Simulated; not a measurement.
# Calculations on BSi2H5S

## 1. Relaxation

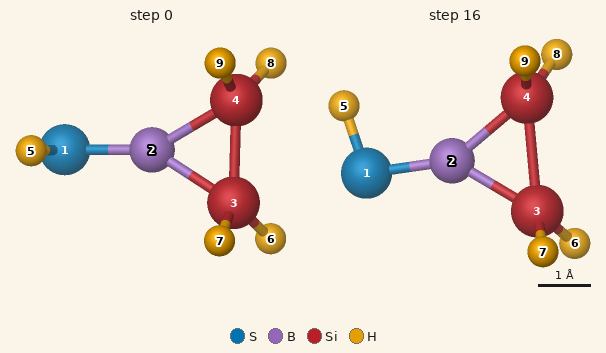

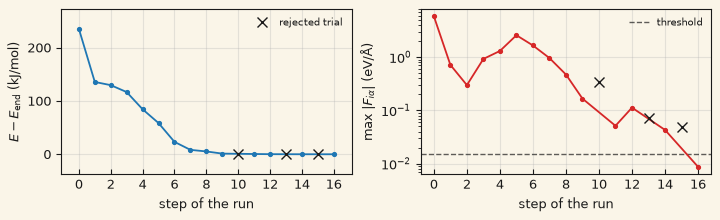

First and last geometry of a relaxation of BSi$_{2}$H$_{5}$S, with the history of the run. A ball-and-stick model, seen face on.

The run was meant to prepare an end point of a later path (torsion) calculation, from a guessed geometry; whether the relaxed structure still is that end point isn't judged here.

Method: RKS r2SCAN/STO-3G. (no spin polarisation; force threshold 0.015 eV/Å; at most 40 steps)

Read the history and describe the run.

It converged. The energy falls by 235.3 kJ/mol in 13 accepted moves (16 points after the start). Largest force component: 5.9 eV/Å at the start, 0.0087 eV/Å at the end. The line search rejected the trial steps at points 10, 13, 15 of the run, counted from 0. The largest move after the best rigid fit is that of H5, 1.16 Å. Largest moves by element: H 1.16 Å, S 0.69 Å, B 0.34 Å, Si 0.24 Å. Some distances before and after: Si3–Si4 1.985 → 2.205 Å, S1–B2 1.820 → 1.721 Å, B2–Si4 2.025 → 1.948 Å, Si3–H7 1.500 → 1.448 Å. Bond angles that change, for instance: B2–Si4–H8 108.7° → 119.1°, Si3–B2–Si4 59.3° → 69.0°, H6–Si3–H7 119.7° → 111.0°. Among other motions, torsion angles change about S1–B2 by about 90°. Cost: 56 s on 1 thread of Arm Neoverse V1, with other jobs on the host, peak memory 0.14 GiB.

Limits of the set-up: STO-3G is a minimal basis, so the numbers are rough.

## 2. Relaxation

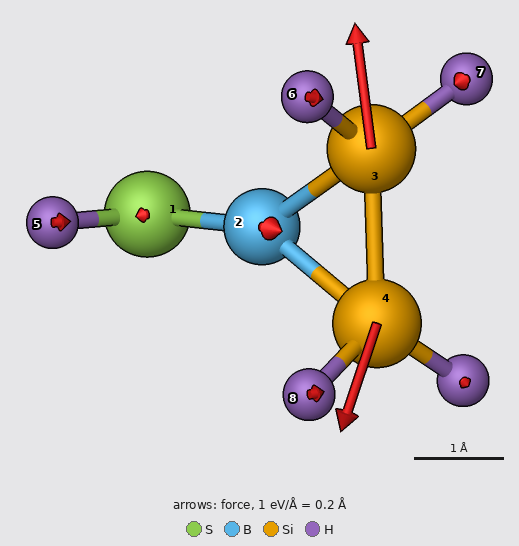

Starting geometry of BSi2H5S with the computed forces as red arrows. The picture is a ball-and-stick view, seen at a tilt.

The run was meant to prepare an end point of a later path (torsion) calculation, from a guessed geometry; whether the relaxed structure still is that end point isn't judged here.

Level of theory: RKS r2SCAN/STO-3G.

Input
```yaml
crystal:
  periodic: [false, false, false]
  atoms:
    - { symbol: S, position_ang: [-1.816, 1.2402, -1.4832] }
    - { symbol: B, position_ang: [-0.6129, 0.4441, -0.3738] }
    - { symbol: Si, position_ang: [-0.17823, -1.00834, 0.90733] }
    - { symbol: Si, position_ang: [1.19193, 0.37981, 0.54123] }
    - { symbol: H, position_ang: [-1.4337, 0.5335, -2.6272] }
    - { symbol: H, position_ang: [-0.05206, -2.33295, 0.2295] }
    - { symbol: H, position_ang: [-0.94428, -0.90203, 2.19236] }
    - { symbol: H, position_ang: [2.23051, 0.0726, -0.477] }
    - { symbol: H, position_ang: [1.37279, 1.50713, 1.41802] }
basis:
  gaussian: { orbitals: STO-3G }
hamiltonian:
  xc: r2scan
relax:
  f_tol: 0.015
  max_steps: 40
```

Run as
```bash
dft run input.yaml --threads 1 --pin off --max-ram 2048MiB --backend cpu --events-out ev --progress --plain --runs-dir out
```

Q: What follows when this structure is relaxed?

A: It isn't relaxed: the largest force vector, on Si3, is 7.24 eV/Å. The final displacements have little in common with the starting forces (cosine between the two patterns 0.23). The atom that moves furthest after the best rigid fit is H5 (1.15 Å). Largest moves by element: H 1.15 Å, S 0.69 Å, B 0.31 Å, Si 0.20 Å. Some distances before and after: Si3–Si4 1.985 → 2.205 Å, S1–B2 1.820 → 1.722 Å, B2–Si4 2.025 → 1.947 Å, Si3–H7 1.500 → 1.448 Å. Bond angles that change, for instance: B2–Si4–H8 108.7° → 119.6°, Si3–B2–Si4 59.3° → 69.0°, S1–B2–Si4 151.5° → 142.0°. Among other motions, torsion angles change about S1–B2 by about 90°. Over 13 accepted moves (14 points after the start) the energy falls by 56.1 kcal/mol. The largest force component goes from 5.7 to 0.007 eV/Å. The line search rejected the trial step at point 8 of the run, counted from 0. Cost: 51 s on 1 thread of Arm Neoverse V1, on a shared host, peak memory 0.14 GiB.

Limits of the set-up: STO-3G is a minimal basis, so the numbers are rough.

## 3. Path

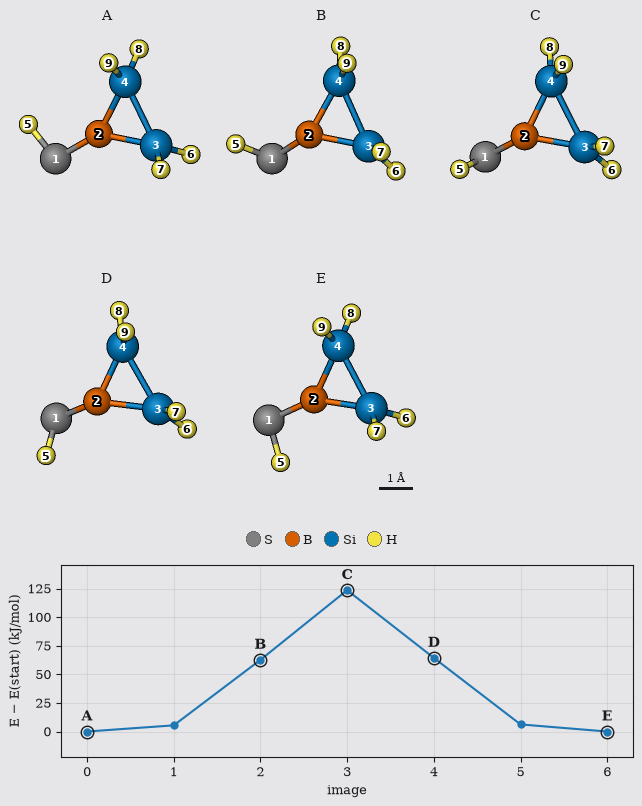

A nudged-elastic-band calculation for BSi₂H₅S. Images are numbered from 0 (start) to 6 (end). Frames A to E are images 0, 2, 3, 4, 6. A ball-and-stick model, seen at a tilt.

All numbers below come from an electronic-structure code, RKS r2SCAN/STO-3G.

Input
```yaml
crystal:
  periodic: [false, false, false]
  atoms:
    - { symbol: S, position_ang: [-1.264526, 1.203638, -1.834682] }
    - { symbol: B, position_ang: [-0.367694, 0.425539, -0.588356] }
    - { symbol: Si, position_ang: [1.294327, 0.558045, 0.417655] }
    - { symbol: Si, position_ang: [-0.200008, -1.041477, 0.681965] }
    - { symbol: H, position_ang: [-2.349915, 0.367663, -1.910423] }
    - { symbol: H, position_ang: [1.441757, 1.589606, 1.423157] }
    - { symbol: H, position_ang: [2.554079, 0.295227, -0.246257] }
    - { symbol: H, position_ang: [-1.05502, -1.061707, 1.850598] }
    - { symbol: H, position_ang: [0.035599, -2.382834, 0.189243] }
basis:
  gaussian: { orbitals: STO-3G }
hamiltonian:
  xc: r2scan
neb:
  order_check: false
  images: 5
  f_tol: 0.05
  max_iterations: 60
  initial_path: idpp
  final_atoms:
    - { symbol: S, position_ang: [-1.8304552, 0.52861184, -1.66731341] }
    - { symbol: B, position_ang: [-0.607972, 0.12283393, -0.52509769] }
    - { symbol: Si, position_ang: [1.10437071, 0.53533533, 0.30601784] }
    - { symbol: Si, position_ang: [-0.15566388, -1.19464506, 0.83571978] }
    - { symbol: H, position_ang: [-1.28865249, 1.66691526, -2.20880649] }
    - { symbol: H, position_ang: [1.2061255, 1.68240422, 1.18421197] }
    - { symbol: H, position_ang: [2.32110801, 0.36045484, -0.45965919] }
    - { symbol: H, position_ang: [-0.89123746, -1.21686552, 2.08283577] }
    - { symbol: H, position_ang: [0.23097581, -2.53134483, 0.43499141] }
```

Launched with:
```bash
dft run input.yaml --threads 1 --pin off --max-ram 2048MiB --backend cpu --events-out ev --progress --plain --runs-dir out
```

Describe the mechanism and the energy profile.

Answer. The motion is a rotation about the S1–B2 bond by about 180°. No bond forms or breaks between the ends. Among the angles between lasting bonds that change up to the highest image: Si3–Si4–H9 121.4° → 101.0°, S1–B2–Si4 149.0° → 132.8°. The barrier is about 123.5 kJ/mol in both directions, with image 3 at the top; the ends have the same energy. The band converged in 12 iterations, with a climbing image at the top.

Limits of the set-up: STO-3G is a minimal basis, so the numbers are rough.
